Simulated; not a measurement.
# 1T-HgClI monolayer: dipole of the cell against applied field, fitted and tested on a withheld row

System: 1T-HgClI monolayer, 1 I, 1 Hg and 1 Cl in the cell. Cell as run: a = 4.135, b = 4.135, c = 21.203 Å, angles 90.0, 90.0, 120.0°, 3 atoms. From the study “1T-HgClI monolayer in a perpendicular field”.

Method: plane-wave DFT, PBE-D3(BJ), built-in PAW; response to a field along the normal, atoms held. The program's warnings: xc potential rough in thin density. Semilocal functionals give gaps that are too small, and excitons are not included. The field series itself is without spin-orbit coupling.

Results; the value marked ? is withheld:

| applied field (V/Å) | dipole of the cell (e·Å) |
| --- | --- |
| -0.25 | -0.1645 |
| -0.03 | -0.0771 |
| 0 | -0.0652 |
| 0.03 | -0.0533 |
| 0.15 | ? |
| 0.25 | 0.0343 |

Fit the rows given and predict the dipole of the cell at applied field = 0.15 V/Å.

**Law.** In a weak field the induced dipole is proportional to the field, so the points should lie on a straight line whose intercept is the permanent dipole. In symbols, p = c0 + c1 F, with dipole of the cell in e·Å.

**Fit.** Least squares on 5 rows: the means are 0 for F and -0.06516 for the value; the sums about the means are Sxx = 0.1268 and Sxy = 0.050414. So c1 = Sxy/Sxx = 0.397587 and c0 = -0.06516 − c1 × 0 = -0.06516.

| applied field (V/Å) | computed | fit | computed − fit |
| --- | --- | --- | --- |
| -0.25 | -0.1645 | -0.16456 | 0.00006 |
| -0.03 | -0.0771 | -0.07709 | -0.00001 |
| 0 | -0.0652 | -0.06516 | -0.00004 |
| 0.03 | -0.0533 | -0.05323 | -0.00007 |
| 0.25 | 0.0343 | 0.03424 | 0.00006 |

The slope, 0.398 e Å²/V, is the response of the cell; times 14.40 eV Å it is a polarisability volume α of 5.73 Å³. Over the cell's area of 14.8 Å², 4πα/A = 4.86 Å, which in a slab model is d (1 − 1/ε).

**Prediction.** At applied field = 0.15 V/Å the law predicts -0.00552 e·Å. The computed value is -0.0055 e·Å, within one unit of its last digit of the prediction. The row lies between fitted rows, so this is an interpolation. The miss is of the size of the rounding of the printed values.

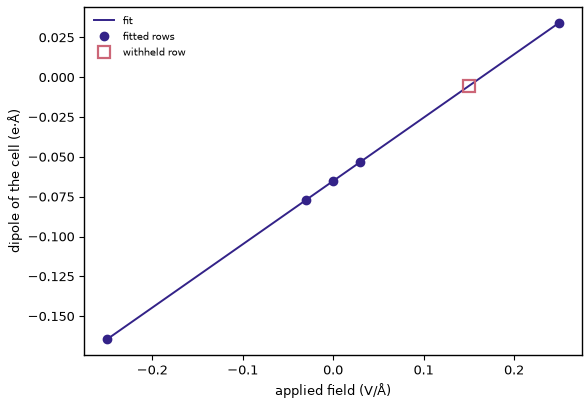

The rows, the fitted law and the withheld row.

Measured cost of this study's runs, whether or not they are used above (PBE-D3(BJ), HgICl, 3 atoms, k-mesh 18×18×1, cutoff 420 eV), all on 4 threads of Intel Xeon 6975P-C (Granite Rapids), shared host:

| run | runs | wall time |
| --- | --- | --- |
| SCF, bands and DOS | 2 | 9.6 to 10 s each |
| SCF and bands | 4 | 7.2 to 7.5 s each |

[Hosts, paths, dates, database ids (printed as entryN), source tags and the programs' standing remarks are cut or masked in the printed files.]

[Maps of the electrostatic potential energy from the program leave out the sawtooth potential of an applied field or a dipole correction, so their vacuum need not be flat; planar profiles and work functions include it.]
